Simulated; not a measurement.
## Electronic structure of MnZnSi₂N₄ in real space

Input file:

```
crystal:
  lattice:
    - [5.2895018851, -0.0031530415, 0.0]
    - [-0.0037628456, 6.3948771474, 0.0]
    - [0.0, 0.0, 5.1060000174]
  atoms:
    - { symbol: Mn, position: [0.915911513, 0.8710611229, 0.9964135459], spin: 4.23 }
    - { symbol: Mn, position: [0.084088487, 0.1289388771, 0.4964135459], spin: 4.23 }
    - { symbol: Zn, position: [0.5835551484, 0.3756420577, 0.4941362478] }
    - { symbol: Zn, position: [0.4164448516, 0.6243579423, 0.9941362478] }
    - { symbol: Si, position: [0.5707798653, 0.8737847897, 0.4939346723] }
    - { symbol: Si, position: [0.4292201347, 0.1262152103, 0.9939346723] }
    - { symbol: Si, position: [0.9281596542, 0.3755265765, 0.9940236877] }
    - { symbol: Si, position: [0.0718403458, 0.6244734235, 0.4940236877] }
    - { symbol: "N", position: [0.5476371757, 0.9025905339, 0.1510736389] }
    - { symbol: "N", position: [0.4523628243, 0.0974094661, 0.6510736389] }
    - { symbol: "N", position: [0.9422370515, 0.406987519, 0.6517752549] }
    - { symbol: "N", position: [0.0577629485, 0.593012481, 0.1517752549] }
    - { symbol: "N", position: [0.6085108387, 0.3477462218, 0.0900398192] }
    - { symbol: "N", position: [0.3914891613, 0.6522537782, 0.5900398192] }
    - { symbol: "N", position: [0.8905230669, 0.844402226, 0.5806011332] }
    - { symbol: "N", position: [0.1094769331, 0.155597774, 0.0806011332] }
basis:
  ecutwfc: 420
kpoints:
  mp_grid: { grid: [6, 4, 6] }
  band_path:
    path:
      - [0.0, 0.0, 0.0]
      - [0.203125, -0.307292, 0.427083]
      - [0.109375, 0.192708, 0.0]
    npoints: 1
hamiltonian:
  xc: pbe
scf:
  occupations: { method: gaussian, width: 0.02 }
  n_extra_bands: 11
output:
  forces: true
  stress: true
  eigenvalues: true
  populations: true
  write_density: true
  write_potential: true
  elf: true
  volumetric_format: npy
magnetization:
  spin_polarized: true
```

Run with:

```sh
dft run input.yaml --threads 8 --pin off --max-ram 22528MiB --backend cpu --events-out ev --progress --plain --runs-dir out
```

Below, planes, directions and counts refer to the conventional cell (a = 5.29 Å, b = 5.11 Å, c = 6.39 Å, α = 90.00°, β = 90.07°, γ = 90.00°).

Space group P2₁; a generated structure, not necessarily the stable one; the SCF solution may not be the lowest one; the program warned that another magnetic order may lie lower; spin-polarised.

Computed with an electronic-structure code, DFT PBE, scalar-relativistic, plane waves, PAW.

Core electrons are frozen (PAW), and the valence fields are smoothed inside the atomic spheres.

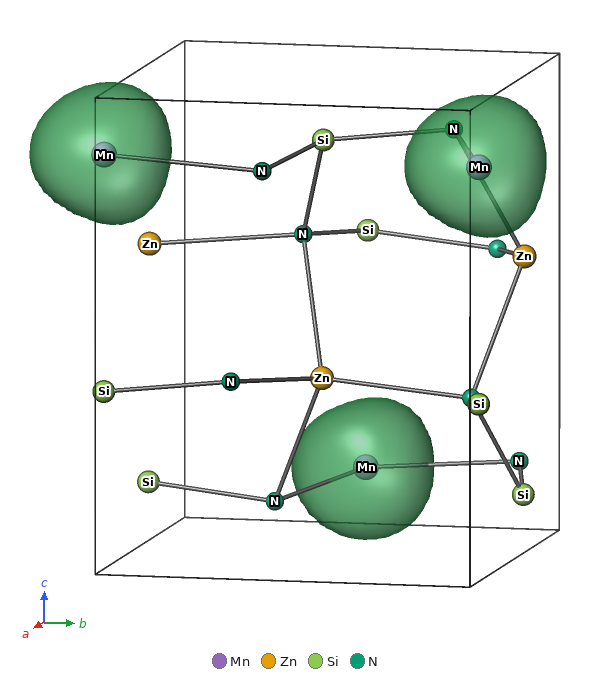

Figure 1. Isosurface of the spin density at +0.2 e/Å³ (green), seen slightly off an axis. Sticks mark near contacts.

**Where is the spin, and how is it ordered?**

The spin density sits on Mn: +3.8 μB (×2) in one cell of 16 atoms, with smaller moments on N (up to +0.07 μB): parallel moments (a ferromagnetic arrangement) in this solution. The cell of the calculation (16 atoms) carries 10.0 μB of net spin moment.

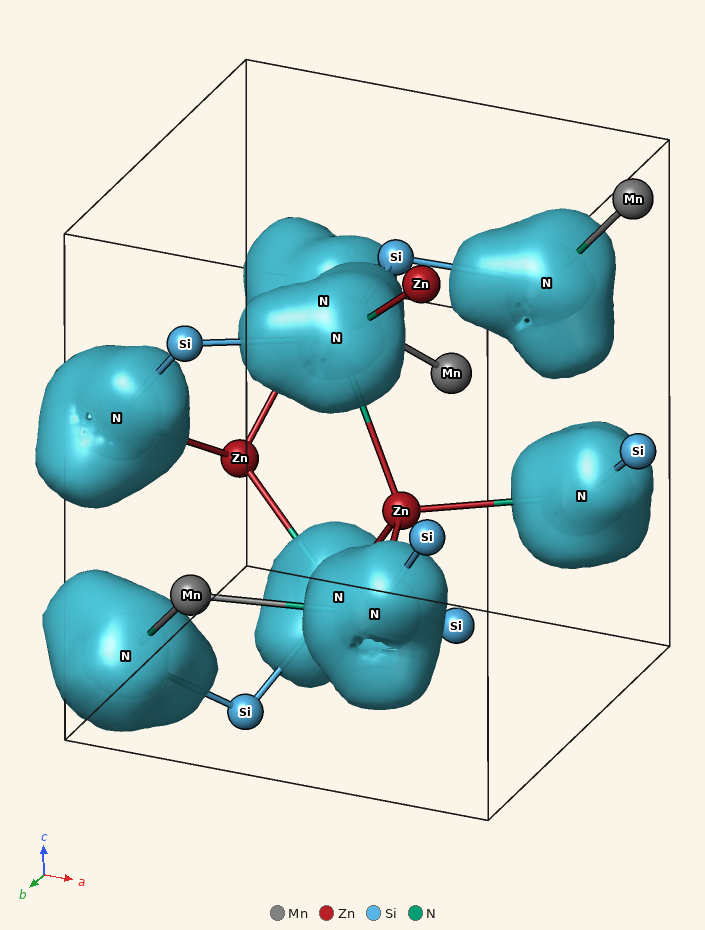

Figure 2. Isosurface of the ELF at 0.75 (cyan), seen at an oblique angle. Only the valence region is drawn (cores and ρ < 0.01 e/Å³ removed). Sticks mark near contacts.

**Identify the bonds, lone pairs and shells in this picture.**

The surface consists of eight regions on N in which the atom's valence shell and bonds are merged, counted in one cell of 16 atoms. Regions shared between cells count once. Profiles from the grid: Si–N (1.75 Å): the ELF peaks at about 0.90 between the atoms, as expected for a shared but strongly polarised pair. Zn–N (2.07 Å): the ELF peaks at about 0.85 in the valence shell of N, 0.7 Å from its nucleus, and is about 0.30 at the midpoint.

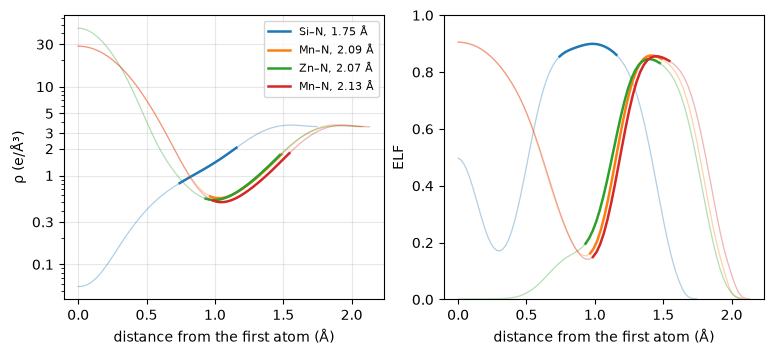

Figure 3. Valence electron density and electron localisation function along straight lines between neighbouring atoms. Thin, pale parts lie inside the atomic spheres.

**Compare the contacts.**

Si–N (1.75 Å): ρ at the midpoint is about 1.1 e/Å³; the ELF peaks at about 0.90 between the atoms; a shared but strongly polarised pair.
Mn–N (2.09 Å): ρ is about 0.56 e/Å³ halfway; the ELF peaks at about 0.85 in the valence shell of N, 0.7 Å from its nucleus, and is about 0.25 at the midpoint: no shared electron pair shows on this line.
Zn–N (2.07 Å): ρ is about 0.54 e/Å³ halfway; the ELF peaks at about 0.85 in the valence shell of N, 0.7 Å from its nucleus, and is about 0.30 at the midpoint.
Mn–N (2.13 Å): ρ at the midpoint is about 0.5 e/Å³; the ELF peaks at about 0.85 in the valence shell of N, 0.7 Å from its nucleus, and is about 0.25 at the midpoint; no localised pair shows between them.

Run time: the run behind this (16 atoms in its input) needed 47 s on 8 threads of Arm Neoverse V1, with a peak memory of 1.4 GiB. The host was shared, so the time is rough. The program was a development build.
